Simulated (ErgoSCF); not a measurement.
# PH2 (SMILES [PH2]) at 4 levels

We compute a comparison of 4 runs (UHF/def2-SVPD, UB3LYP/6-31G*, UPBE0/def2-SVP, UPBE0/def2-TZVP) of PH2. 

The calculation is run with ErgoSCF 3.8.

**1. The molecule**

PH2 has 3 atoms, charge 0, and is taken as a doublet. SMILES: `[PH2]`. The coordinates come from a GFN2-xTB relaxation.

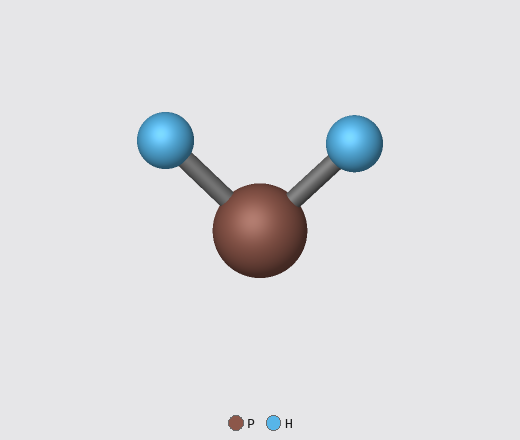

The structure, seen from a chosen angle (phosphorus brown, hydrogen blue).

**2. A single-point energy at UHF/def2-SVPD (run 1)**

File run.inp:

```
set_nthreads("env")
molecule_inline
P      0.97220740    -0.57211458     0.47749600
H      0.21072336     1.94142903     0.32582658
H     -1.18293076    -1.36933334    -0.80332258
EOF
spin_polarization = 1
scf.max_number_of_iterations = 120
scf.use_diagonalization = 1
tmpdir = "."
basis = "def2-SVPD"
scf.output_mulliken_pop = 1
run "HF"
```

The basis set def2-SVPD is read from a file made from the Basis Set Exchange's data (not shown).

Command:

```console
ergo run.inp
```

What it wrote:

```text
[...]
INSC SCF_general constructor, number of basis functions: 40
[...]
INSC Energy   1 =       -128.24988223622
[...]
INDE E_LUMO =          0.04481784885
[...]
INSC Energy  14 =       -341.76574080970  ( diff     -0.000000000013245 )
[...]
RESC CONVERGED after  14 iterations.
RESC FINAL ENERGY:       -341.76574080970
RESC FINAL <S2> =          0.76720717378
[...]
INSC SCF: dipole_moment_x [atomic units] =      -0.21674142
INSC SCF: dipole_moment_y [atomic units] =       0.12753936
INSC SCF: dipole_moment_z [atomic units] =      -0.10645227
[...]
```

Run time: 3.3 s. Hardware: 1 thread of Intel Xeon 6975P-C (Granite Rapids), shared host; peak memory 0.26 GiB.

**3. A single-point energy at UB3LYP/6-31G(d) (spherical functions) (run 2)**

File input.ego:

```
# H2P
set_nthreads("env")
molecule_inline
P  0.97220740 -0.57211458 0.47749600
H  0.21072336 1.94142903 0.32582658
H  -1.18293076 -1.36933334 -0.80332258
EOF
spin_polarization = 1
scf.output_mulliken_pop = 1
scf.max_number_of_iterations = 120
tmpdir = "."
XC.angint = 41
scf.use_diagonalization = 1
XC.radint = 1e-11
basis = "6-31G*"
XC.sparse_mode = 0
run "B3LYP-G"
```

The basis set 6-31G* is read from a file made from the Basis Set Exchange's data (not shown).

Command:

```console
ergo input.ego
```

What it wrote:

```text
[...]
INDF Weighted mixed functional:
[...]
INSC Energy   1 =       -195.68697027592
[...]
INDE E_LUMO =         -0.12312891907
[...]
INSC Energy  12 =       -342.50052194080  ( diff     -0.000000000002046 )
[...]
RESC CONVERGED after  12 iterations.
RESC FINAL ENERGY:       -342.50052194080
RESC FINAL <S2> =          0.75358216656
[...]
INSC SCF: dipole_moment_x [atomic units] =      -0.29666843
INSC SCF: dipole_moment_y [atomic units] =       0.17457321
INSC SCF: dipole_moment_z [atomic units] =      -0.14570849
[...]
```

It took 2 s on 1 thread of Intel Xeon 6975P-C (Granite Rapids), shared host; peak memory 0.26 GiB.

**4. A single-point energy at UPBE0/def2-SVP (run 3)**

File geom.xyz:

```xyz
3

P      0.514470    -0.302750     0.252680
H      0.111510     1.027360     0.172420
H     -0.625980    -0.724620    -0.425100
```

File ergo.in:

```
set_nthreads(1)
molecule "geom.xyz"
scf.max_number_of_iterations = 120
XC.angint = 41
XC.sparse_mode = 0
scf.use_diagonalization = 1
tmpdir = "."
spin_polarization = 1
basis = "def2-SVP"
scf.output_mulliken_pop = 1
XC.radint = 1e-11
run "PBE0"
```

The basis set def2-SVP is read from a file made from the Basis Set Exchange's data (not shown).

Command:

```console
ergo ergo.in
```

What it wrote:

```text
[...]
INDF Weighted mixed functional:
[...]
INSC Energy   1 =       -164.52613582499
[...]
INDE E_LUMO =         -0.10499296828
[...]
INSC Energy  12 =       -342.26091439865  ( diff     -0.000000000004036 )
[...]
RESC CONVERGED after  12 iterations.
RESC FINAL ENERGY:       -342.26091439865
RESC FINAL <S2> =          0.75503669400
[...]
INSC SCF: dipole_moment_x [atomic units] =      -0.27974785
INSC SCF: dipole_moment_y [atomic units] =       0.16461671
INSC SCF: dipole_moment_z [atomic units] =      -0.13739783
[...]
```

Run time: 3 s. Hardware: 1 thread of Intel Xeon 6975P-C (Granite Rapids), shared host; peak memory 0.26 GiB.

**5. The energy at UPBE0/def2-TZVP (run 4)**

File run.inp:

```
# H2P
set_nthreads("env")
molecule_inline
P      0.97220740    -0.57211458     0.47749600
H      0.21072336     1.94142903     0.32582658
H     -1.18293076    -1.36933334    -0.80332258
EOF
spin_polarization = 1
XC.radint = 1e-11
XC.sparse_mode = 0
XC.angint = 41
tmpdir = "."
scf.use_diagonalization = 1
scf.max_number_of_iterations = 120
scf.output_mulliken_pop = 1
basis = "def2-TZVP"
run "PBE0"
```

The basis set def2-TZVP is read from a file made from the Basis Set Exchange's data (not shown).

Command:

```console
ergo < run.inp
```

What it wrote:

```text
[...]
INDF Weighted mixed functional:
[...]
INSC Energy   1 =       -135.80440505389
[...]
INDE E_LUMO =         -0.11128010650
[...]
INSC Energy  13 =       -342.37978910481  ( diff     -0.000000000027796 )
[...]
RESC CONVERGED after  13 iterations.
RESC FINAL ENERGY:       -342.37978910481
RESC FINAL <S2> =          0.75708440748
[...]
INSC SCF: dipole_moment_x [atomic units] =      -0.21446200
INSC SCF: dipole_moment_y [atomic units] =       0.12619712
INSC SCF: dipole_moment_z [atomic units] =      -0.10533228
[...]
```

It took 9.3 s on 1 thread of Intel Xeon 6975P-C (Granite Rapids), shared host; peak memory 0.26 GiB.

**6. Overview of the runs**

| run | level | integration grid | radint | energy (Eh) | dipole moment (D) | ⟨S²⟩ | wall time |
| --- | --- | --- | --- | --- | --- | --- | --- |
| 1 | UHF/def2-SVPD | – | – | -341.765741 | 0.69 | 0.767 | 3.3 s |
| 2 | UB3LYP/6-31G* (spherical functions) | Turbo | 1e-11 | -342.500522 | 0.95 | 0.754 | 2 s |
| 3 | UPBE0/def2-SVP | Turbo | 1e-11 | -342.260914 | 0.90 | 0.755 | 3 s |
| 4 | UPBE0/def2-TZVP | Turbo | 1e-11 | -342.379789 | 0.69 | 0.757 | 9.3 s |

**7. Summary of results**

| quantity | value |
| --- | --- |
| run 4: total energy | -342.37979 Eh |
| run 4: dipole moment | 0.69 D |
| run 4: ⟨S²⟩ | 0.757 |

What this shows: The dipole moment (its size) runs from 0.69 D (UPBE0/def2-TZVP) to 0.95 D (UB3LYP/6-31G*). The two ends differ in method and basis. Totals of different functionals can't be ranked against each other. All runs together took 18 s, the longest 9.3 s.
